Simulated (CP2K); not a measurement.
# The N K edge of hydroxyacetonitrile in the gas phase

Hydroxyacetonitrile (C₂H₃NO) as a free molecule: its N 1s excitations, computed by linear-response time-dependent DFT in CP2K (PBE with 45 % exact exchange, aug-cc-pVDZ basis) at a relaxed geometry; the core level is corrected by the GW2X method. Each line is drawn as a Gaussian of 0.5 eV full width. The dashed line marks the ionisation threshold.

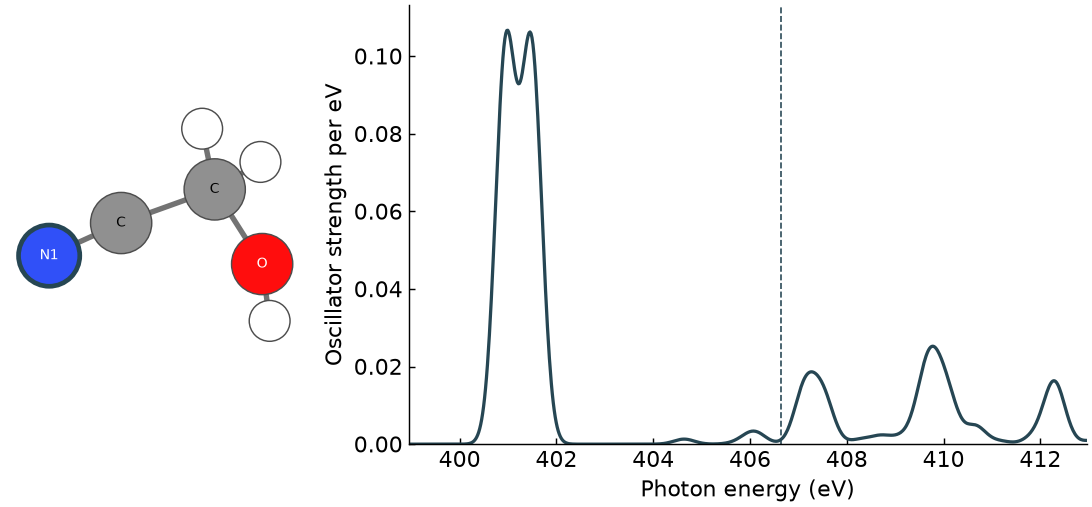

The first maximum lies at 401.0 eV, 5.7 eV below the threshold at 406.6 eV. N 1s lines computed in this way usually lie within about 1 eV of measured ones; vibrations are left out. Past the threshold the finite basis replaces the continuum by separate lines, which shouldn't be read one by one.

Run time: 13 s on 2 threads of Arm Neoverse V1, shared host (CP2K, core-level spectrum, PBEh(45%), all-electron, C2H3NO, 7 atoms, basis aug-cc-pVDZ).
